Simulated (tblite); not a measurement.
Geometry relaxation of C₄H₂F₇O (charge −1) (part 1 of 4)

- system: C₄H₂F₇O, charge −1
- method: GFN2-xTB geometry optimisation, gas phase (tblite 0.8.0)

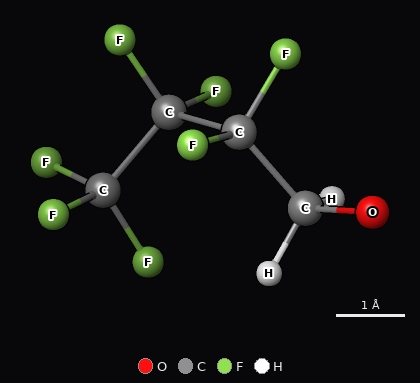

**Figure 1.** The starting structure (ball-and-stick view, seen at a tilt).

Results in brief:

```csv
quantity,value
outcome,converged
total energy,−1278.1398 eV
hardware,"1 CPU thread, shared host"
wall time,0.57 s
peak memory,0.48 GiB
```

Input:
```
{"job": {"kind": "relax", "xc": "GFN2-xTB", "basis": "xTB"}, "charge": -1, "multiplicity": 1}
O      2.633800    -0.808900    -0.204500
C      1.259300    -0.634000    -0.518200
C      0.637600     0.362700     0.443900
F      0.627900    -0.050400     1.690800
F      1.347200     1.511600     0.412700
C     -0.841800     0.790400     0.075300
F     -1.223700     1.740600     0.934900
F     -0.815900     1.319500    -1.150500
C     -1.892800    -0.338800     0.105300
F     -3.092400     0.182800    -0.186100
F     -1.612500    -1.266000    -0.808300
F     -1.977400    -0.911100     1.297100
H      1.081700    -0.308400    -1.517800
H      0.788500    -1.618500    -0.368500
```

The first line tells a small driver script what to run in tblite; the rest is the geometry in Å.

Command:
```bash
OMP_NUM_THREADS=1 python <driver script> task.json out
```

The program's output:
```
step      E/eV     max force
  0   -1277.54442    4.487
  1   -1277.94211    2.256
  2   -1278.02106    2.074
  3   -1278.06354    0.544
  4   -1278.08393    0.300
  5   -1278.09266    0.377
  6   -1278.10107    0.361
  7   -1278.11011    0.268
  8   -1278.11628    0.194
  9   -1278.11952    0.151
 10   -1278.12129    0.122
 11   -1278.12271    0.097
 12   -1278.12373    0.072
 13   -1278.12425    0.051
 14   -1278.12458    0.045
 15   -1278.12500    0.080
 16   -1278.12561    0.101
 17   -1278.12642    0.097
 18   -1278.12731    0.082
 19   -1278.12817    0.081
 20   -1278.12904    0.078
 21   -1278.12984    0.086
 22   -1278.13040    0.066
 23   -1278.13073    0.040
 24   -1278.13096    0.040
 25   -1278.13118    0.041
 26   -1278.13140    0.048
 27   -1278.13161    0.038
 28   -1278.13181    0.046
 29   -1278.13201    0.048
 30   -1278.13219    0.041
 31   -1278.13234    0.036
 32   -1278.13246    0.032
 33   -1278.13256    0.037
 34   -1278.13264    0.025
 35   -1278.13272    0.028
 36   -1278.13279    0.023
 37   -1278.13287    0.037
 38   -1278.13297    0.039
 39   -1278.13309    0.029
 40   -1278.13321    0.038
 41   -1278.13333    0.036
 42   -1278.13346    0.033
 43   -1278.13361    0.033
 44   -1278.13377    0.033
 45   -1278.13390    0.033
 46   -1278.13401    0.029
 47   -1278.13412    0.030
 48   -1278.13424    0.037
 49   -1278.13434    0.030
 50   -1278.13443    0.030
 51   -1278.13450    0.023
 52   -1278.13457    0.026
 53   -1278.13467    0.026
 54   -1278.13481    0.046
 55   -1278.13503    0.065
 56   -1278.13532    0.060
 57   -1278.13561    0.054
 58   -1278.13590    0.053
 59   -1278.13625    0.065
 60   -1278.13666    0.107
 61   -1278.13730    0.111
 62   -1278.13800    0.061
 63   -1278.13861    0.042
 64   -1278.13878    0.048
 65   -1278.13912    0.038
 66   -1278.13922    0.027
 67   -1278.13929    0.020
 68   -1278.13935    0.020
 69   -1278.13943    0.026
 70   -1278.13953    0.031
 71   -1278.13962    0.022
 72   -1278.13967    0.018
 73   -1278.13970    0.013
 74   -1278.13973    0.018
 75   -1278.13977    0.018
 76   -1278.13980    0.011
 77   -1278.13981    0.007
```

Trajectory as extended XYZ (Å, eV, eV/Å), 56 of the 78 frames kept, from step=0 to step=77:
```
14
Properties=species:S:1:pos:R:3:forces:R:3 step=0 energy=-1277.54442
O     2.6338   -0.8089   -0.2045   -2.6400   0.7050  -0.7500
C     1.2593   -0.6340   -0.5182    3.8300  -1.7230   1.5800
C     0.6376    0.3627    0.4439   -0.1730   0.1060  -1.5010
F     0.6279   -0.0504    1.6908   -0.0880  -0.4160   1.5660
F     1.3472    1.5116    0.4127   -0.0080   0.5540   0.1980
C    -0.8418    0.7904    0.0753    1.1450  -0.8280   0.4210
F    -1.2237    1.7406    0.9349   -0.6390   0.7790   0.3710
F    -0.8159    1.3195   -1.1505   -0.3660   0.4040  -0.6160
C    -1.8928   -0.3388    0.1053    0.6580   0.5600  -0.1980
F    -3.0924    0.1828   -0.1861   -0.3050  -0.2620  -0.0230
F    -1.6125   -1.2660   -0.8083   -0.3660  -0.1130   0.0740
F    -1.9774   -0.9111    1.2971   -0.1670  -0.1890   0.0380
H     1.0817   -0.3084   -1.5178   -0.2000   0.5170  -1.1710
H     0.7885   -1.6185   -0.3685   -0.6800  -0.0940   0.0100
14
Properties=species:S:1:pos:R:3:forces:R:3 step=1 energy=-1277.94211
O     2.5960   -0.7988   -0.2152   -0.7050   0.3610  -0.2740
C     1.3140   -0.6586   -0.4957    2.0490  -0.9220  -0.2000
C     0.6351    0.3642    0.4224   -0.1340   0.2010   0.2970
F     0.6266   -0.0563    1.7132   -0.1060   0.0060   0.3110
F     1.3471    1.5195    0.4156   -0.1260   0.2160   0.1300
C    -0.8254    0.7786    0.0813    0.5650   0.1710  -0.0030
F    -1.2329    1.7518    0.9402   -0.2980   0.1750  -0.0700
F    -0.8211    1.3253   -1.1593   -0.2980   0.1050   0.0300
C    -1.8834   -0.3308    0.1025    0.2360   0.1000   0.0140
F    -3.0967    0.1790   -0.1865    0.0680  -0.2180   0.0300
F    -1.6177   -1.2676   -0.8072   -0.3010  -0.0070   0.1020
F    -1.9798   -0.9138    1.2976   -0.1010  -0.0270  -0.1790
H     1.0788   -0.3010   -1.5346   -0.0830   0.1440  -0.2710
H     0.7787   -1.6198   -0.3684   -0.7640  -0.3060   0.0830
14
Properties=species:S:1:pos:R:3:forces:R:3 step=3 energy=-1278.06354
O     2.5937   -0.7894   -0.2213    0.5300  -0.0480  -0.1150
C     1.3621   -0.6887   -0.5040    0.1450  -0.2250  -0.3400
C     0.6299    0.3705    0.4286    0.0600   0.0170   0.2470
F     0.6228   -0.0566    1.7267   -0.1060   0.0930   0.0880
F     1.3438    1.5283    0.4208   -0.0530   0.1250   0.1550
C    -0.8084    0.7824    0.0819   -0.0540   0.1890  -0.0150
F    -1.2437    1.7589    0.9381   -0.1820   0.0690  -0.1350
F    -0.8311    1.3296   -1.1590   -0.1500   0.0700   0.0900
C    -1.8744   -0.3266    0.1025    0.0880   0.0090   0.0340
F    -3.0944    0.1721   -0.1854    0.1480  -0.0600   0.0300
F    -1.6280   -1.2683   -0.8043   -0.1530  -0.0340   0.0110
F    -1.9831   -0.9151    1.2926   -0.0140  -0.0130  -0.0640
H     1.0765   -0.2960   -1.5456    0.0760  -0.0560  -0.0240
H     0.7535   -1.6295   -0.3657   -0.3350  -0.1370   0.0390
14
Properties=species:S:1:pos:R:3:forces:R:3 step=4 energy=-1278.08393
O     2.6084   -0.7887   -0.2245   -0.0130  -0.1320  -0.2690
C     1.3727   -0.7006   -0.5131    0.2370  -0.0330  -0.0780
C     0.6298    0.3723    0.4343    0.1230  -0.0120   0.0980
F     0.6196   -0.0549    1.7326   -0.0960   0.1000   0.0370
F     1.3421    1.5334    0.4255   -0.0360   0.0560   0.1630
C    -0.8058    0.7868    0.0819   -0.1250   0.0810   0.0300
F    -1.2504    1.7624    0.9349   -0.1600   0.0720  -0.1050
F    -0.8366    1.3324   -1.1574   -0.0910   0.0780   0.0340
C    -1.8701   -0.3251    0.1031    0.0160  -0.0330   0.0170
F    -3.0907    0.1693   -0.1846    0.0950   0.0220   0.0180
F    -1.6336   -1.2693   -0.8035   -0.0690  -0.0380  -0.0190
F    -1.9841   -0.9158    1.2902    0.0300  -0.0210   0.0080
H     1.0776   -0.2958   -1.5492    0.1490  -0.1330   0.0620
H     0.7405   -1.6346   -0.3643   -0.0600  -0.0070   0.0030
14
Properties=species:S:1:pos:R:3:forces:R:3 step=6 energy=-1278.10107
O     2.6240   -0.7969   -0.2430   -0.1450  -0.2150  -0.2510
C     1.3912   -0.7140   -0.5248   -0.0110   0.0580   0.1020
C     0.6339    0.3750    0.4426   -0.0370   0.0790  -0.0570
F     0.6113   -0.0480    1.7415   -0.0580   0.0580   0.0220
F     1.3392    1.5415    0.4398    0.0210   0.0160   0.1500
C    -0.8079    0.7932    0.0838   -0.0060  -0.0500   0.0080
F    -1.2662    1.7703    0.9268   -0.1130   0.0340  -0.0360
F    -0.8468    1.3395   -1.1547   -0.0200   0.0360  -0.0080
C    -1.8653   -0.3257    0.1042   -0.0370  -0.0460  -0.0010
F    -3.0835    0.1687   -0.1829   -0.0290   0.0910   0.0100
F    -1.6422   -1.2724   -0.8038    0.0280  -0.0210  -0.0190
F    -1.9830   -0.9180    1.2893    0.0650  -0.0310   0.0570
H     1.0874   -0.3032   -1.5501    0.1350  -0.1170   0.0350
H     0.7273   -1.6384   -0.3630    0.2070   0.1090  -0.0100
14
Properties=species:S:1:pos:R:3:forces:R:3 step=7 energy=-1278.11011
O     2.6311   -0.8088   -0.2614   -0.0750  -0.2040  -0.1360
C     1.3998   -0.7195   -0.5298   -0.1270   0.0300   0.1070
C     0.6356    0.3788    0.4468   -0.1130   0.1230  -0.0690
F     0.6045   -0.0419    1.7470   -0.0400   0.0190   0.0130
F     1.3380    1.5468    0.4530    0.0470   0.0210   0.1180
C    -0.8102    0.7962    0.0851    0.0600  -0.0660  -0.0290
F    -1.2790    1.7758    0.9205   -0.0730  -0.0200   0.0010
F    -0.8535    1.3448   -1.1529    0.0160  -0.0130  -0.0240
C    -1.8637   -0.3277    0.1050   -0.0350  -0.0150  -0.0030
F    -3.0797    0.1712   -0.1815   -0.0710   0.0790   0.0210
F    -1.6465   -1.2749   -0.8046    0.0550   0.0010   0.0030
F    -1.9803   -0.9201    1.2904    0.0600  -0.0260   0.0350
H     1.0976   -0.3115   -1.5489    0.0520  -0.0400  -0.0470
H     0.7256   -1.6375   -0.3625    0.2440   0.1110   0.0120
14
Properties=species:S:1:pos:R:3:forces:R:3 step=8 energy=-1278.11628
O     2.6350   -0.8220   -0.2778   -0.0100  -0.1510  -0.0170
C     1.4034   -0.7223   -0.5318   -0.1180  -0.0090   0.0470
C     0.6353    0.3838    0.4491   -0.1050   0.1150  -0.0350
F     0.5986   -0.0367    1.7506   -0.0370  -0.0110   0.0020
F     1.3380    1.5509    0.4651    0.0500   0.0360   0.0810
C    -0.8118    0.7976    0.0853    0.0680  -0.0380  -0.0480
F    -1.2897    1.7792    0.9155   -0.0390  -0.0630   0.0200
F    -0.8580    1.3484   -1.1519    0.0370  -0.0480  -0.0410
C    -1.8635   -0.3296    0.1056   -0.0150   0.0220  -0.0030
F    -3.0779    0.1746   -0.1801   -0.0650   0.0370   0.0370
F    -1.6486   -1.2767   -0.8052    0.0510   0.0210   0.0240
F    -1.9771   -0.9222    1.2918    0.0420  -0.0120  -0.0030
H     1.1063   -0.3187   -1.5486   -0.0380   0.0360  -0.1090
H     0.7293   -1.6346   -0.3618    0.1780   0.0640   0.0450
14
Properties=species:S:1:pos:R:3:forces:R:3 step=10 energy=-1278.12129
O     2.6351   -0.8381   -0.2897    0.0090  -0.0370   0.0570
C     1.4022   -0.7232   -0.5320    0.0260  -0.0120  -0.0780
C     0.6323    0.3915    0.4501    0.0240   0.0230   0.0230
F     0.5923   -0.0334    1.7520   -0.0460  -0.0190  -0.0180
F     1.3401    1.5554    0.4772    0.0120   0.0430   0.0420
C    -0.8115    0.7977    0.0833    0.0020   0.0250  -0.0280
F    -1.2987    1.7780    0.9128   -0.0160  -0.0560   0.0110
F    -0.8590    1.3483   -1.1533    0.0360  -0.0470  -0.0520
C    -1.8641   -0.3299    0.1060    0.0200   0.0320   0.0000
F    -3.0789    0.1785   -0.1769   -0.0020  -0.0220   0.0490
F    -1.6475   -1.2768   -0.8046    0.0140   0.0280   0.0170
F    -1.9728   -0.9239    1.2924    0.0170   0.0090  -0.0290
H     1.1101   -0.3222   -1.5526   -0.0860   0.0600  -0.0630
H     0.7398   -1.6302   -0.3588   -0.0100  -0.0280   0.0680
14
Properties=species:S:1:pos:R:3:forces:R:3 step=11 energy=-1278.12271
O     2.6348   -0.8437   -0.2912   -0.0050   0.0070   0.0360
C     1.4024   -0.7238   -0.5337    0.0530  -0.0080  -0.0810
C     0.6316    0.3946    0.4506    0.0620  -0.0120   0.0240
F     0.5894   -0.0333    1.7520   -0.0420  -0.0150  -0.0240
F     1.3412    1.5578    0.4817   -0.0080   0.0320   0.0350
C    -0.8109    0.7981    0.0818   -0.0180   0.0320  -0.0120
F    -1.3015    1.7758    0.9127   -0.0110  -0.0280  -0.0030
F    -0.8580    1.3468   -1.1554    0.0290  -0.0300  -0.0450
C    -1.8638   -0.3289    0.1061    0.0240   0.0130   0.0000
F    -3.0797    0.1790   -0.1746    0.0190  -0.0260   0.0430
F    -1.6466   -1.2760   -0.8038    0.0040   0.0200  -0.0040
F    -1.9711   -0.9241    1.2918    0.0160   0.0140  -0.0150
H     1.1084   -0.3211   -1.5560   -0.0630   0.0350  -0.0050
H     0.7430   -1.6295   -0.3559   -0.0600  -0.0330   0.0510
14
Properties=species:S:1:pos:R:3:forces:R:3 step=13 energy=-1278.12425
O     2.6358   -0.8504   -0.2935   -0.0180   0.0320  -0.0230
C     1.4058   -0.7268   -0.5394   -0.0020  -0.0040   0.0020
C     0.6331    0.3983    0.4521    0.0220  -0.0140  -0.0050
F     0.5834   -0.0334    1.7520   -0.0190  -0.0160  -0.0190
F     1.3418    1.5628    0.4900   -0.0170   0.0030   0.0280
C    -0.8102    0.7999    0.0798    0.0010   0.0040  -0.0040
F    -1.3067    1.7734    0.9116    0.0040   0.0160  -0.0230
F    -0.8565    1.3444   -1.1597    0.0210  -0.0080  -0.0160
C    -1.8618   -0.3275    0.1061    0.0160  -0.0150   0.0000
F    -3.0793    0.1785   -0.1699    0.0170  -0.0110   0.0220
F    -1.6460   -1.2745   -0.8035    0.0040   0.0060  -0.0320
F    -1.9680   -0.9240    1.2907    0.0300   0.0080   0.0160
H     1.1048   -0.3191   -1.5599   -0.0110  -0.0110   0.0490
H     0.7430   -1.6299   -0.3505   -0.0470   0.0100   0.0040
14
Properties=species:S:1:pos:R:3:forces:R:3 step=14 energy=-1278.12458
O     2.6363   -0.8513   -0.2950   -0.0120   0.0230  -0.0310
C     1.4068   -0.7280   -0.5410   -0.0300   0.0040   0.0330
C     0.6340    0.3989    0.4525   -0.0120   0.0000  -0.0110
F     0.5814   -0.0337    1.7518   -0.0090  -0.0200  -0.0110
F     1.3415    1.5642    0.4929   -0.0120  -0.0040   0.0250
C    -0.8100    0.8006    0.0793    0.0150  -0.0090  -0.0090
F    -1.3082    1.7734    0.9106    0.0100   0.0200  -0.0270
F    -0.8559    1.3439   -1.1609    0.0190  -0.0060  -0.0070
C    -1.8608   -0.3275    0.1062    0.0130  -0.0130  -0.0010
F    -3.0787    0.1781   -0.1682    0.0080  -0.0050   0.0160
F    -1.6460   -1.2741   -0.8042    0.0060   0.0050  -0.0270
F    -1.9665   -0.9239    1.2909    0.0360   0.0020   0.0160
H     1.1039   -0.3191   -1.5597   -0.0050  -0.0150   0.0380
H     0.7414   -1.6299   -0.3492   -0.0250   0.0210  -0.0050
14
Properties=species:S:1:pos:R:3:forces:R:3 step=15 energy=-1278.12500
O     2.6364   -0.8519   -0.2972   -0.0030   0.0090  -0.0310
C     1.4072   -0.7290   -0.5421   -0.0510   0.0180   0.0590
C     0.6349    0.3996    0.4528   -0.0440   0.0120  -0.0090
F     0.5789   -0.0345    1.7513    0.0000  -0.0260   0.0020
F     1.3408    1.5658    0.4968   -0.0040  -0.0120   0.0200
C    -0.8095    0.8011    0.0784    0.0250  -0.0190  -0.0150
F    -1.3096    1.7738    0.9089    0.0170   0.0210  -0.0320
F    -0.8546    1.3430   -1.1626    0.0140  -0.0040   0.0010
C    -1.8593   -0.3279    0.1062    0.0100  -0.0070  -0.0010
F    -3.0778    0.1775   -0.1660    0.0000  -0.0020   0.0090
F    -1.6458   -1.2734   -0.8056    0.0050   0.0040  -0.0150
F    -1.9641   -0.9236    1.2913    0.0410  -0.0070   0.0070
H     1.1027   -0.3193   -1.5585   -0.0070  -0.0150   0.0140
H     0.7392   -1.6295   -0.3477   -0.0050   0.0270  -0.0080
14
Properties=species:S:1:pos:R:3:forces:R:3 step=17 energy=-1278.12642
O     2.6342   -0.8522   -0.3047    0.0100  -0.0170  -0.0070
C     1.4036   -0.7288   -0.5413   -0.0480   0.0540   0.0640
C     0.6354    0.4017    0.4531   -0.0610   0.0120   0.0250
F     0.5706   -0.0402    1.7480    0.0180  -0.0300   0.0430
F     1.3385    1.5692    0.5105    0.0100  -0.0290   0.0030
C    -0.8069    0.8017    0.0741    0.0210  -0.0150  -0.0190
F    -1.3111    1.7755    0.9009    0.0270   0.0280  -0.0460
F    -0.8478    1.3384   -1.1692   -0.0060   0.0060   0.0060
C    -1.8541   -0.3291    0.1061    0.0020   0.0160  -0.0050
F    -3.0749    0.1750   -0.1570   -0.0110  -0.0010  -0.0050
F    -1.6438   -1.2704   -0.8114   -0.0100  -0.0040   0.0280
F    -1.9520   -0.9230    1.2930    0.0490  -0.0350  -0.0320
H     1.0957   -0.3201   -1.5537   -0.0240  -0.0040  -0.0580
H     0.7318   -1.6259   -0.3424    0.0210   0.0180   0.0030
14
Properties=species:S:1:pos:R:3:forces:R:3 step=18 energy=-1278.12731
O     2.6315   -0.8517   -0.3087    0.0020  -0.0150   0.0120
C     1.3993   -0.7263   -0.5386   -0.0180   0.0550   0.0260
C     0.6347    0.4028    0.4536   -0.0260  -0.0080   0.0460
F     0.5660   -0.0453    1.7461    0.0190  -0.0210   0.0590
F     1.3371    1.5702    0.5186    0.0130  -0.0330  -0.0020
C    -0.8048    0.8015    0.0706    0.0040   0.0030  -0.0110
F    -1.3101    1.7770    0.8948    0.0240   0.0370  -0.0480
F    -0.8427    1.3350   -1.1736   -0.0170   0.0130   0.0000
C    -1.8507   -0.3297    0.1058   -0.0020   0.0210  -0.0070
F    -3.0735    0.1731   -0.1512   -0.0090  -0.0030  -0.0090
F    -1.6422   -1.2683   -0.8147   -0.0210  -0.0140   0.0410
F    -1.9426   -0.9233    1.2934    0.0450  -0.0480  -0.0490
H     1.0897   -0.3204   -1.5514   -0.0330   0.0040  -0.0740
H     0.7276   -1.6229   -0.3388    0.0180   0.0090   0.0160
14
Properties=species:S:1:pos:R:3:forces:R:3 step=20 energy=-1278.12904
O     2.6257   -0.8502   -0.3142   -0.0260   0.0180   0.0300
C     1.3902   -0.7186   -0.5325    0.0320  -0.0010  -0.0640
C     0.6328    0.4033    0.4570    0.0510  -0.0400   0.0440
F     0.5592   -0.0557    1.7458    0.0080   0.0150   0.0460
F     1.3354    1.5693    0.5326    0.0170  -0.0280   0.0070
C    -0.8010    0.8015    0.0641   -0.0240   0.0340   0.0140
F    -1.3063    1.7822    0.8810    0.0050   0.0520  -0.0300
F    -0.8340    1.3296   -1.1819   -0.0170   0.0110  -0.0140
C    -1.8449   -0.3297    0.1048   -0.0080   0.0040  -0.0080
F    -3.0715    0.1694   -0.1414   -0.0030  -0.0030  -0.0020
F    -1.6405   -1.2655   -0.8187   -0.0290  -0.0280   0.0170
F    -1.9232   -0.9266    1.2914    0.0190  -0.0470  -0.0390
H     1.0766   -0.3204   -1.5504   -0.0280   0.0130  -0.0270
H     0.7208   -1.6169   -0.3316    0.0030   0.0010   0.0270
14
Properties=species:S:1:pos:R:3:forces:R:3 step=21 energy=-1278.12984
O     2.6234   -0.8497   -0.3165   -0.0300   0.0320   0.0230
C     1.3873   -0.7155   -0.5314    0.0280  -0.0350  -0.0730
C     0.6326    0.4028    0.4601    0.0510  -0.0300   0.0190
F     0.5566   -0.0596    1.7478    0.0030   0.0310   0.0200
F     1.3352    1.5682    0.5391    0.0240  -0.0220   0.0160
C    -0.7996    0.8023    0.0617   -0.0220   0.0320   0.0200
F    -1.3049    1.7864    0.8738   -0.0030   0.0490  -0.0150
F    -0.8314    1.3280   -1.1855   -0.0050   0.0000  -0.0130
C    -1.8426   -0.3295    0.1041   -0.0100  -0.0110  -0.0060
F    -3.0708    0.1678   -0.1374   -0.0020  -0.0020   0.0070
F    -1.6410   -1.2653   -0.8196   -0.0220  -0.0240  -0.0100
F    -1.9141   -0.9297    1.2891    0.0010  -0.0350  -0.0180
H     1.0706   -0.3204   -1.5515   -0.0170   0.0140   0.0130
H     0.7180   -1.6142   -0.3279    0.0040   0.0000   0.0180
14
Properties=species:S:1:pos:R:3:forces:R:3 step=22 energy=-1278.13040
O     2.6221   -0.8493   -0.3183   -0.0200   0.0320   0.0080
C     1.3862   -0.7146   -0.5322    0.0080  -0.0450  -0.0470
C     0.6331    0.4023    0.4628    0.0210  -0.0050  -0.0050
F     0.5546   -0.0615    1.7502    0.0020   0.0360  -0.0040
F     1.3356    1.5673    0.5446    0.0310  -0.0170   0.0180
C    -0.7989    0.8036    0.0604   -0.0120   0.0180   0.0170
F    -1.3047    1.7907    0.8682   -0.0060   0.0370  -0.0040
F    -0.8301    1.3272   -1.1880    0.0080  -0.0130  -0.0050
C    -1.8410   -0.3295    0.1036   -0.0090  -0.0180  -0.0020
F    -3.0702    0.1668   -0.1345   -0.0040  -0.0010   0.0140
F    -1.6421   -1.2658   -0.8203   -0.0120  -0.0100  -0.0280
F    -1.9077   -0.9328    1.2871   -0.0110  -0.0230   0.0000
H     1.0665   -0.3203   -1.5525   -0.0060   0.0120   0.0340
H     0.7160   -1.6124   -0.3249    0.0110  -0.0050   0.0050
14
Properties=species:S:1:pos:R:3:forces:R:3 step=24 energy=-1278.13096
O     2.6210   -0.8482   -0.3210    0.0080   0.0100  -0.0120
C     1.3858   -0.7164   -0.5350   -0.0160  -0.0070   0.0190
C     0.6338    0.4025    0.4651   -0.0290   0.0240  -0.0120
F     0.5522   -0.0614    1.7524    0.0010   0.0210  -0.0100
F     1.3376    1.5662    0.5515    0.0340  -0.0120   0.0030
C    -0.7985    0.8056    0.0597    0.0030  -0.0050   0.0030
F    -1.3057    1.7964    0.8623   -0.0060   0.0100  -0.0030
F    -0.8286    1.3258   -1.1907    0.0140  -0.0220   0.0050
C    -1.8396   -0.3302    0.1031   -0.0030  -0.0070   0.0050
F    -3.0697    0.1657   -0.1306   -0.0070  -0.0030   0.0160
F    -1.6439   -1.2664   -0.8225   -0.0010   0.0190  -0.0230
F    -1.9021   -0.9368    1.2853   -0.0150  -0.0140   0.0020
H     1.0626   -0.3200   -1.5519   -0.0020   0.0060   0.0170
H     0.7144   -1.6113   -0.3218    0.0190  -0.0210  -0.0110
```

Hardware used: one thread of Arm Neoverse V1. The machine was shared with other jobs.
